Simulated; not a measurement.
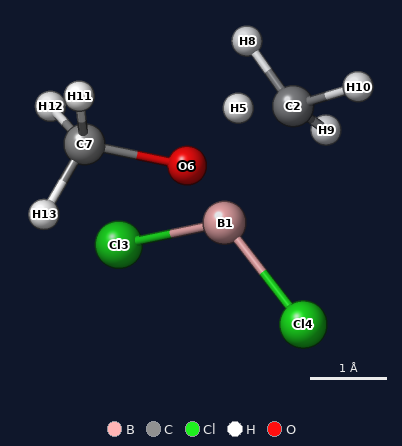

*The structure as given in the input (ball-and-stick view, seen at a tilt; atoms are numbered from 1 in the order of the input).*

**C₂H₇BCl₂O: molecular dynamics (part 1 of 2)**

System: C₂H₇BCl₂O.
Method: UKS B3LYP/STO-3G.

It belongs to a series of runs on one base structure; here: dynamics from the start. Figures and captions count atoms from 1; the log counts them from 0 in places.

Input file
```yaml
crystal:
  periodic: [false, false, false]
  atoms:
    - { symbol: B, position_ang: [-0.8389, -0.6621, -0.2764] }
    - { symbol: C, position_ang: [0.3453, -1.3681, 0.9621] }
    - { symbol: Cl, position_ang: [-0.3329, -0.977, -1.9442] }
    - { symbol: Cl, position_ang: [-2.5291, -0.8771, 0.1473] }
    - { symbol: H, position_ang: [0.2713, 0.0237, 0.8092] }
    - { symbol: O, position_ang: [-0.3673, 0.9515, 0.2135] }
    - { symbol: C, position_ang: [0.3173, 1.7798, -0.6962] }
    - { symbol: H, position_ang: [1.4076, -1.2628, 0.7358] }
    - { symbol: H, position_ang: [0.1506, -2.4337, 0.8222] }
    - { symbol: H, position_ang: [0.112, -1.1917, 2.0125] }
    - { symbol: H, position_ang: [0.6876, 2.6444, -0.1424] }
    - { symbol: H, position_ang: [1.1512, 1.2589, -1.1726] }
    - { symbol: H, position_ang: [-0.3747, 2.1143, -1.4709] }
magnetization:
  spin_polarized: true
basis:
  gaussian: { orbitals: STO-3G }
hamiltonian:
  xc: b3lyp
md:
  timestep: 0.5
  n_steps: 150
  ensemble: nve
  temperature: 300.0
  initial_velocities: maxwell_boltzmann
  seed: 443789
```

Run on 1 thread of Intel Xeon (Sapphire Rapids), 10 GiB of memory available, shared host.

Launch command:
```bash
dft run input.yaml --threads 1 --pin off --max-ram 2048MiB --backend cpu --events-out ev --progress --plain --runs-dir out
```

What the program printed
```
Engine: dft, x86_64-unknown-linux-gnu
Functional definition: B3LYP
  parameter a0 = 0.2
  parameter ax = 0.72
  parameter ac = 0.81
  exchange = (1 - a0 - ax)*slater_x + ax*b88_x + a0*exact_x
  correlation = (1 - ac)*vwn_rpa_c + ac*lyp_c
643 factors; integrals over basis functions are off by at most 2.8e-5 eV
mean field evaluation 1: about -29619.9492 eV, gradient 1.7e1 eV
mean field evaluation 2: about -29619.3121 eV, gradient 2.1e1 eV
mean field evaluation 4: about -29622.1079 eV, gradient 8.9e-1 eV
mean field evaluation 8: about -29622.0526 eV, gradient 1.5e-2 eV
mean field -29622.05263275 eV, -1088.5903557052 hartree, gradient 3.3e-5 eV, S^2 0.000000; 0 other end points of the search recorded, 0 dependent functions left out
the calculation of the forces begins
reference -29622.05284922 eV, -1088.5903636602 hartree; 33, 33 occupied and 12, 12 virtual orbitals, 643 factors
md step     0: t =     0.00 fs  T =   300.0 K  F+E_penalty+E_count = -29622.05263275 eV  E_kin = 0.426558 eV  conserved = -29621.62607476 eV  (23 SCF iters)
these checks for a lower state are left out or cut short: starts, cluster_reference, orbital_swaps, neighbouring_geometries, increment
643 factors; integrals over basis functions are off by at most 2.7e-5 eV
mean field evaluation 16: about -29621.9570 eV, gradient 1.6e-1 eV
mean field -29621.95722780 eV, -1088.5868496378 hartree, gradient 1.2e-5 eV, S^2 0.000000; 0 other end points of the search recorded, 0 dependent functions left out
the calculation of the forces begins
reference -29621.95744410 eV, -1088.5868575867 hartree; 33, 33 occupied and 12, 12 virtual orbitals, 643 factors
md step     1: t =     0.50 fs  T =   233.4 K  F+E_penalty+E_count = -29621.95722780 eV  E_kin = 0.331821 eV  conserved = -29621.62540653 eV  (27 SCF iters)
[... from here on the SCF iterations and repeated set-up lines of each step are left out, up to the last step ...]
md step     2: t =     1.00 fs  T =   207.8 K  F+E_penalty+E_count = -29621.92025213 eV  E_kin = 0.295393 eV  conserved = -29621.62485914 eV  (23 SCF iters)
md step     3: t =     1.50 fs  T =   229.0 K  F+E_penalty+E_count = -29621.95024826 eV  E_kin = 0.325632 eV  conserved = -29621.62461666 eV  (24 SCF iters)
md step     4: t =     2.00 fs  T =   299.6 K  F+E_penalty+E_count = -29622.05088717 eV  E_kin = 0.426043 eV  conserved = -29621.62484447 eV  (29 SCF iters)
md step     5: t =     2.50 fs  T =   416.9 K  F+E_penalty+E_count = -29622.21846698 eV  E_kin = 0.592789 eV  conserved = -29621.62567777 eV  (27 SCF iters)
md step     6: t =     3.00 fs  T =   571.5 K  F+E_penalty+E_count = -29622.43991502 eV  E_kin = 0.812542 eV  conserved = -29621.62737253 eV  (27 SCF iters)
md step     7: t =     3.50 fs  T =   744.8 K  F+E_penalty+E_count = -29622.68942378 eV  E_kin = 1.058960 eV  conserved = -29621.63046370 eV  (27 SCF iters)
md step     8: t =     4.00 fs  T =   905.0 K  F+E_penalty+E_count = -29622.92218494 eV  E_kin = 1.286771 eV  conserved = -29621.63541348 eV  (27 SCF iters)
md step     9: t =     4.50 fs  T =  1006.3 K  F+E_penalty+E_count = -29623.07164732 eV  E_kin = 1.430763 eV  conserved = -29621.64088436 eV  (26 SCF iters)
md step    10: t =     5.00 fs  T =  1008.5 K  F+E_penalty+E_count = -29623.07516888 eV  E_kin = 1.433986 eV  conserved = -29621.64118287 eV  (25 SCF iters)
md step    11: t =     5.50 fs  T =   932.6 K  F+E_penalty+E_count = -29622.95587873 eV  E_kin = 1.326081 eV  conserved = -29621.62979772 eV  (26 SCF iters)
md step    12: t =     6.00 fs  T =   898.3 K  F+E_penalty+E_count = -29622.89308459 eV  E_kin = 1.277203 eV  conserved = -29621.61588115 eV  (26 SCF iters)
md step    13: t =     6.50 fs  T =  1023.8 K  F+E_penalty+E_count = -29623.07657988 eV  E_kin = 1.455632 eV  conserved = -29621.62094758 eV  (25 SCF iters)
md step    14: t =     7.00 fs  T =  1264.9 K  F+E_penalty+E_count = -29623.43703202 eV  E_kin = 1.798542 eV  conserved = -29621.63848973 eV  (25 SCF iters)
md step    15: t =     7.50 fs  T =  1463.5 K  F+E_penalty+E_count = -29623.72762984 eV  E_kin = 2.080908 eV  conserved = -29621.64672190 eV  (26 SCF iters)
md step    16: t =     8.00 fs  T =  1524.1 K  F+E_penalty+E_count = -29623.81064334 eV  E_kin = 2.167111 eV  conserved = -29621.64353259 eV  (27 SCF iters)
md step    17: t =     8.50 fs  T =  1459.1 K  F+E_penalty+E_count = -29623.71149728 eV  E_kin = 2.074604 eV  conserved = -29621.63689304 eV  (25 SCF iters)
md step    18: t =     9.00 fs  T =  1326.4 K  F+E_penalty+E_count = -29623.51748412 eV  E_kin = 1.885937 eV  conserved = -29621.63154714 eV  (27 SCF iters)
md step    19: t =     9.50 fs  T =  1179.6 K  F+E_penalty+E_count = -29623.30548073 eV  E_kin = 1.677199 eV  conserved = -29621.62828194 eV  (28 SCF iters)
md step    20: t =    10.00 fs  T =  1054.0 K  F+E_penalty+E_count = -29623.12505804 eV  E_kin = 1.498585 eV  conserved = -29621.62647326 eV  (28 SCF iters)
md step    21: t =    10.50 fs  T =   970.1 K  F+E_penalty+E_count = -29623.00483970 eV  E_kin = 1.379341 eV  conserved = -29621.62549899 eV  (28 SCF iters)
md step    22: t =    11.00 fs  T =   939.3 K  F+E_penalty+E_count = -29622.96065635 eV  E_kin = 1.335573 eV  conserved = -29621.62508347 eV  (28 SCF iters)
md step    23: t =    11.50 fs  T =   966.4 K  F+E_penalty+E_count = -29622.99933760 eV  E_kin = 1.374112 eV  conserved = -29621.62522520 eV  (28 SCF iters)
md step    24: t =    12.00 fs  T =  1049.7 K  F+E_penalty+E_count = -29623.11866324 eV  E_kin = 1.492573 eV  conserved = -29621.62608997 eV  (28 SCF iters)
md step    25: t =    12.50 fs  T =  1179.3 K  F+E_penalty+E_count = -29623.30488651 eV  E_kin = 1.676857 eV  conserved = -29621.62802922 eV  (27 SCF iters)
md step    26: t =    13.00 fs  T =  1333.5 K  F+E_penalty+E_count = -29623.52773959 eV  E_kin = 1.896061 eV  conserved = -29621.63167843 eV  (27 SCF iters)
md step    27: t =    13.50 fs  T =  1473.0 K  F+E_penalty+E_count = -29623.73217082 eV  E_kin = 2.094425 eV  conserved = -29621.63774613 eV  (27 SCF iters)
md step    28: t =    14.00 fs  T =  1537.5 K  F+E_penalty+E_count = -29623.83158762 eV  E_kin = 2.186051 eV  conserved = -29621.64553625 eV  (27 SCF iters)
md step    29: t =    14.50 fs  T =  1460.4 K  F+E_penalty+E_count = -29623.72602276 eV  E_kin = 2.076447 eV  conserved = -29621.64957533 eV  (27 SCF iters)
md step    30: t =    15.00 fs  T =  1230.8 K  F+E_penalty+E_count = -29623.38931713 eV  E_kin = 1.750049 eV  conserved = -29621.63926767 eV  (26 SCF iters)
md step    31: t =    15.50 fs  T =   977.0 K  F+E_penalty+E_count = -29623.00556503 eV  E_kin = 1.389172 eV  conserved = -29621.61639323 eV  (26 SCF iters)
md step    32: t =    16.00 fs  T =   907.4 K  F+E_penalty+E_count = -29622.90200139 eV  E_kin = 1.290212 eV  conserved = -29621.61178909 eV  (26 SCF iters)
md step    33: t =    16.50 fs  T =  1059.6 K  F+E_penalty+E_count = -29623.13999572 eV  E_kin = 1.506608 eV  conserved = -29621.63338734 eV  (26 SCF iters)
md step    34: t =    17.00 fs  T =  1246.1 K  F+E_penalty+E_count = -29623.42047588 eV  E_kin = 1.771736 eV  conserved = -29621.64874032 eV  (27 SCF iters)
md step    35: t =    17.50 fs  T =  1300.6 K  F+E_penalty+E_count = -29623.49636327 eV  E_kin = 1.849221 eV  conserved = -29621.64714201 eV  (27 SCF iters)
md step    36: t =    18.00 fs  T =  1206.9 K  F+E_penalty+E_count = -29623.35505223 eV  E_kin = 1.716078 eV  conserved = -29621.63897425 eV  (25 SCF iters)
md step    37: t =    18.50 fs  T =  1030.5 K  F+E_penalty+E_count = -29623.09721949 eV  E_kin = 1.465280 eV  conserved = -29621.63193959 eV  (27 SCF iters)
md step    38: t =    19.00 fs  T =   839.6 K  F+E_penalty+E_count = -29622.82144105 eV  E_kin = 1.193777 eV  conserved = -29621.62766364 eV  (28 SCF iters)
md step    39: t =    19.50 fs  T =   679.5 K  F+E_penalty+E_count = -29622.59159658 eV  E_kin = 0.966220 eV  conserved = -29621.62537694 eV  (28 SCF iters)
md step    40: t =    20.00 fs  T =   576.2 K  F+E_penalty+E_count = -29622.44345556 eV  E_kin = 0.819284 eV  conserved = -29621.62417134 eV  (28 SCF iters)
md step    41: t =    20.50 fs  T =   543.5 K  F+E_penalty+E_count = -29622.39641047 eV  E_kin = 0.772808 eV  conserved = -29621.62360197 eV  (28 SCF iters)
md step    42: t =    21.00 fs  T =   588.0 K  F+E_penalty+E_count = -29622.45968128 eV  E_kin = 0.836077 eV  conserved = -29621.62360403 eV  (27 SCF iters)
md step    43: t =    21.50 fs  T =   709.4 K  F+E_penalty+E_count = -29622.63297488 eV  E_kin = 1.008602 eV  conserved = -29621.62437273 eV  (28 SCF iters)
md step    44: t =    22.00 fs  T =   898.4 K  F+E_penalty+E_count = -29622.90361952 eV  E_kin = 1.277349 eV  conserved = -29621.62627071 eV  (27 SCF iters)
md step    45: t =    22.50 fs  T =  1133.3 K  F+E_penalty+E_count = -29623.24128624 eV  E_kin = 1.611348 eV  conserved = -29621.62993799 eV  (26 SCF iters)
md step    46: t =    23.00 fs  T =  1373.5 K  F+E_penalty+E_count = -29623.58929340 eV  E_kin = 1.952971 eV  conserved = -29621.63632225 eV  (26 SCF iters)
md step    47: t =    23.50 fs  T =  1552.9 K  F+E_penalty+E_count = -29623.85368318 eV  E_kin = 2.207980 eV  conserved = -29621.64570307 eV  (26 SCF iters)
md step    48: t =    24.00 fs  T =  1584.7 K  F+E_penalty+E_count = -29623.90741668 eV  E_kin = 2.253245 eV  conserved = -29621.65417168 eV  (26 SCF iters)
md step    49: t =    24.50 fs  T =  1415.0 K  F+E_penalty+E_count = -29623.66132038 eV  E_kin = 2.011985 eV  conserved = -29621.64933543 eV  (26 SCF iters)
md step    50: t =    25.00 fs  T =  1137.7 K  F+E_penalty+E_count = -29623.24036773 eV  E_kin = 1.617589 eV  conserved = -29621.62277879 eV  (26 SCF iters)
md step    51: t =    25.50 fs  T =  1013.8 K  F+E_penalty+E_count = -29623.04722872 eV  E_kin = 1.441544 eV  conserved = -29621.60568466 eV  (26 SCF iters)
md step    52: t =    26.00 fs  T =  1185.9 K  F+E_penalty+E_count = -29623.31371273 eV  E_kin = 1.686225 eV  conserved = -29621.62748800 eV  (26 SCF iters)
md step    53: t =    26.50 fs  T =  1470.2 K  F+E_penalty+E_count = -29623.74135090 eV  E_kin = 2.090391 eV  conserved = -29621.65095986 eV  (26 SCF iters)
md step    54: t =    27.00 fs  T =  1624.0 K  F+E_penalty+E_count = -29623.96140294 eV  E_kin = 2.309033 eV  conserved = -29621.65236952 eV  (25 SCF iters)
md step    55: t =    27.50 fs  T =  1586.4 K  F+E_penalty+E_count = -29623.89895673 eV  E_kin = 2.255628 eV  conserved = -29621.64332840 eV  (24 SCF iters)
md step    56: t =    28.00 fs  T =  1421.4 K  F+E_penalty+E_count = -29623.65589762 eV  E_kin = 2.021024 eV  conserved = -29621.63487379 eV  (26 SCF iters)
md step    57: t =    28.50 fs  T =  1208.4 K  F+E_penalty+E_count = -29623.34790091 eV  E_kin = 1.718239 eV  conserved = -29621.62966198 eV  (27 SCF iters)
md step    58: t =    29.00 fs  T =  1002.5 K  F+E_penalty+E_count = -29623.05220071 eV  E_kin = 1.425373 eV  conserved = -29621.62682759 eV  (28 SCF iters)
md step    59: t =    29.50 fs  T =   835.5 K  F+E_penalty+E_count = -29622.81311959 eV  E_kin = 1.187929 eV  conserved = -29621.62519098 eV  (28 SCF iters)
md step    60: t =    30.00 fs  T =   726.4 K  F+E_penalty+E_count = -29622.65701699 eV  E_kin = 1.032882 eV  conserved = -29621.62413463 eV  (28 SCF iters)
md step    61: t =    30.50 fs  T =   687.2 K  F+E_penalty+E_count = -29622.60077164 eV  E_kin = 0.977161 eV  conserved = -29621.62361098 eV  (28 SCF iters)
md step    62: t =    31.00 fs  T =   723.2 K  F+E_penalty+E_count = -29622.65229996 eV  E_kin = 1.028321 eV  conserved = -29621.62397874 eV  (28 SCF iters)
md step    63: t =    31.50 fs  T =   829.4 K  F+E_penalty+E_count = -29622.80517759 eV  E_kin = 1.179300 eV  conserved = -29621.62587724 eV  (28 SCF iters)
md step    64: t =    32.00 fs  T =   984.1 K  F+E_penalty+E_count = -29623.02937240 eV  E_kin = 1.399210 eV  conserved = -29621.63016284 eV  (26 SCF iters)
md step    65: t =    32.50 fs  T =  1141.0 K  F+E_penalty+E_count = -29623.25989077 eV  E_kin = 1.622366 eV  conserved = -29621.63752503 eV  (26 SCF iters)
md step    66: t =    33.00 fs  T =  1226.6 K  F+E_penalty+E_count = -29623.39082080 eV  E_kin = 1.744071 eV  conserved = -29621.64674946 eV  (26 SCF iters)
md step    67: t =    33.50 fs  T =  1161.5 K  F+E_penalty+E_count = -29623.30243795 eV  E_kin = 1.651526 eV  conserved = -29621.65091176 eV  (26 SCF iters)
md step    68: t =    34.00 fs  T =   936.5 K  F+E_penalty+E_count = -29622.96962135 eV  E_kin = 1.331523 eV  conserved = -29621.63809853 eV  (26 SCF iters)
md step    69: t =    34.50 fs  T =   702.1 K  F+E_penalty+E_count = -29622.61168309 eV  E_kin = 0.998309 eV  conserved = -29621.61337371 eV  (26 SCF iters)
md step    70: t =    35.00 fs  T =   679.8 K  F+E_penalty+E_count = -29622.57816231 eV  E_kin = 0.966521 eV  conserved = -29621.61164118 eV  (24 SCF iters)
md step    71: t =    35.50 fs  T =   886.1 K  F+E_penalty+E_count = -29622.89446376 eV  E_kin = 1.259879 eV  conserved = -29621.63458490 eV  (26 SCF iters)
md step    72: t =    36.00 fs  T =  1118.9 K  F+E_penalty+E_count = -29623.23877390 eV  E_kin = 1.590894 eV  conserved = -29621.64787984 eV  (26 SCF iters)
md step    73: t =    36.50 fs  T =  1223.9 K  F+E_penalty+E_count = -29623.38517643 eV  E_kin = 1.740150 eV  conserved = -29621.64502690 eV  (26 SCF iters)
md step    74: t =    37.00 fs  T =  1195.9 K  F+E_penalty+E_count = -29623.33767247 eV  E_kin = 1.700467 eV  conserved = -29621.63720497 eV  (25 SCF iters)
md step    75: t =    37.50 fs  T =  1098.4 K  F+E_penalty+E_count = -29623.19289668 eV  E_kin = 1.561765 eV  conserved = -29621.63113125 eV  (27 SCF iters)
md step    76: t =    38.00 fs  T =   990.2 K  F+E_penalty+E_count = -29623.03577806 eV  E_kin = 1.407958 eV  conserved = -29621.62782023 eV  (28 SCF iters)
md step    77: t =    38.50 fs  T =   906.8 K  F+E_penalty+E_count = -29622.91571637 eV  E_kin = 1.289395 eV  conserved = -29621.62632099 eV  (28 SCF iters)
md step    78: t =    39.00 fs  T =   865.5 K  F+E_penalty+E_count = -29622.85631421 eV  E_kin = 1.230663 eV  conserved = -29621.62565117 eV  (29 SCF iters)
md step    79: t =    39.50 fs  T =   874.4 K  F+E_penalty+E_count = -29622.86854694 eV  E_kin = 1.243265 eV  conserved = -29621.62528184 eV  (29 SCF iters)
md step    80: t =    40.00 fs  T =   937.6 K  F+E_penalty+E_count = -29622.95829967 eV  E_kin = 1.333152 eV  conserved = -29621.62514721 eV  (28 SCF iters)
md step    81: t =    40.50 fs  T =  1056.2 K  F+E_penalty+E_count = -29623.12728218 eV  E_kin = 1.501724 eV  conserved = -29621.62555800 eV  (28 SCF iters)
md step    82: t =    41.00 fs  T =  1224.6 K  F+E_penalty+E_count = -29623.36832315 eV  E_kin = 1.741196 eV  conserved = -29621.62712683 eV  (27 SCF iters)
md step    83: t =    41.50 fs  T =  1424.8 K  F+E_penalty+E_count = -29623.65650661 eV  E_kin = 2.025882 eV  conserved = -29621.63062419 eV  (28 SCF iters)
md step    84: t =    42.00 fs  T =  1619.1 K  F+E_penalty+E_count = -29623.93875437 eV  E_kin = 2.302181 eV  conserved = -29621.63657307 eV  (27 SCF iters)
md step    85: t =    42.50 fs  T =  1747.8 K  F+E_penalty+E_count = -29624.12901522 eV  E_kin = 2.485057 eV  conserved = -29621.64395844 eV  (27 SCF iters)
md step    86: t =    43.00 fs  T =  1744.9 K  F+E_penalty+E_count = -29624.12885573 eV  E_kin = 2.481022 eV  conserved = -29621.64783380 eV  (27 SCF iters)
md step    87: t =    43.50 fs  T =  1592.0 K  F+E_penalty+E_count = -29623.90357267 eV  E_kin = 2.263650 eV  conserved = -29621.63992257 eV  (27 SCF iters)
md step    88: t =    44.00 fs  T =  1383.5 K  F+E_penalty+E_count = -29623.58887364 eV  E_kin = 1.967163 eV  conserved = -29621.62171087 eV  (26 SCF iters)
md step    89: t =    44.50 fs  T =  1285.9 K  F+E_penalty+E_count = -29623.44383013 eV  E_kin = 1.828429 eV  conserved = -29621.61540091 eV  (26 SCF iters)
md step    90: t =    45.00 fs  T =  1354.5 K  F+E_penalty+E_count = -29623.55537941 eV  E_kin = 1.925910 eV  conserved = -29621.62946933 eV  (27 SCF iters)
md step    91: t =    45.50 fs  T =  1470.0 K  F+E_penalty+E_count = -29623.73233694 eV  E_kin = 2.090196 eV  conserved = -29621.64214125 eV  (27 SCF iters)
md step    92: t =    46.00 fs  T =  1502.2 K  F+E_penalty+E_count = -29623.77849550 eV  E_kin = 2.135938 eV  conserved = -29621.64255744 eV  (27 SCF iters)
md step    93: t =    46.50 fs  T =  1423.1 K  F+E_penalty+E_count = -29623.66038926 eV  E_kin = 2.023443 eV  conserved = -29621.63694589 eV  (25 SCF iters)
md step    94: t =    47.00 fs  T =  1272.8 K  F+E_penalty+E_count = -29623.44143742 eV  E_kin = 1.809716 eV  conserved = -29621.63172138 eV  (28 SCF iters)
md step    95: t =    47.50 fs  T =  1098.6 K  F+E_penalty+E_count = -29623.19073818 eV  E_kin = 1.562033 eV  conserved = -29621.62870555 eV  (28 SCF iters)
md step    96: t =    48.00 fs  T =   930.8 K  F+E_penalty+E_count = -29622.95083556 eV  E_kin = 1.323477 eV  conserved = -29621.62735822 eV  (28 SCF iters)
md step    97: t =    48.50 fs  T =   784.2 K  F+E_penalty+E_count = -29622.74178402 eV  E_kin = 1.115027 eV  conserved = -29621.62675689 eV  (29 SCF iters)
md step    98: t =    49.00 fs  T =   666.0 K  F+E_penalty+E_count = -29622.57322680 eV  E_kin = 0.946946 eV  conserved = -29621.62628074 eV  (28 SCF iters)
md step    99: t =    49.50 fs  T =   581.9 K  F+E_penalty+E_count = -29622.45304611 eV  E_kin = 0.827338 eV  conserved = -29621.62570834 eV  (28 SCF iters)
md step   100: t =    50.00 fs  T =   538.2 K  F+E_penalty+E_count = -29622.39042161 eV  E_kin = 0.765282 eV  conserved = -29621.62513924 eV  (28 SCF iters)
md step   101: t =    50.50 fs  T =   541.1 K  F+E_penalty+E_count = -29622.39422597 eV  E_kin = 0.769385 eV  conserved = -29621.62484079 eV  (27 SCF iters)
md step   102: t =    51.00 fs  T =   593.5 K  F+E_penalty+E_count = -29622.46893044 eV  E_kin = 0.843849 eV  conserved = -29621.62508096 eV  (28 SCF iters)
md step   103: t =    51.50 fs  T =   692.5 K  F+E_penalty+E_count = -29622.61063773 eV  E_kin = 0.984638 eV  conserved = -29621.62600007 eV  (28 SCF iters)
md step   104: t =    52.00 fs  T =   828.1 K  F+E_penalty+E_count = -29622.80507530 eV  E_kin = 1.177433 eV  conserved = -29621.62764252 eV  (28 SCF iters)
md step   105: t =    52.50 fs  T =   982.6 K  F+E_penalty+E_count = -29623.02719714 eV  E_kin = 1.397086 eV  conserved = -29621.63011075 eV  (27 SCF iters)
md step   106: t =    53.00 fs  T =  1130.1 K  F+E_penalty+E_count = -29623.24043965 eV  E_kin = 1.606830 eV  conserved = -29621.63361008 eV  (27 SCF iters)
md step   107: t =    53.50 fs  T =  1236.2 K  F+E_penalty+E_count = -29623.39559756 eV  E_kin = 1.757655 eV  conserved = -29621.63794294 eV  (27 SCF iters)
md step   108: t =    54.00 fs  T =  1263.3 K  F+E_penalty+E_count = -29623.43733126 eV  E_kin = 1.796193 eV  conserved = -29621.64113795 eV  (26 SCF iters)
md step   109: t =    54.50 fs  T =  1194.5 K  F+E_penalty+E_count = -29623.33696768 eV  E_kin = 1.698420 eV  conserved = -29621.63854768 eV  (26 SCF iters)
md step   110: t =    55.00 fs  T =  1075.7 K  F+E_penalty+E_count = -29623.15692998 eV  E_kin = 1.529455 eV  conserved = -29621.62747496 eV  (26 SCF iters)
md step   111: t =    55.50 fs  T =  1023.2 K  F+E_penalty+E_count = -29623.07220320 eV  E_kin = 1.454783 eV  conserved = -29621.61742048 eV  (26 SCF iters)
md step   112: t =    56.00 fs  T =  1128.0 K  F+E_penalty+E_count = -29623.22612134 eV  E_kin = 1.603790 eV  conserved = -29621.62233136 eV  (25 SCF iters)
md step   113: t =    56.50 fs  T =  1345.1 K  F+E_penalty+E_count = -29623.54853744 eV  E_kin = 1.912578 eV  conserved = -29621.63595913 eV  (26 SCF iters)
md step   114: t =    57.00 fs  T =  1542.4 K  F+E_penalty+E_count = -29623.83639080 eV  E_kin = 2.193072 eV  conserved = -29621.64331872 eV  (27 SCF iters)
```

Time and hardware: the B3LYP/STO-3G dynamics run behind this (13 atoms in its input) took 9.4 min (wall time) on one thread of Intel Xeon Platinum 8488C (Sapphire Rapids). The machine was shared, and the program was a development build.
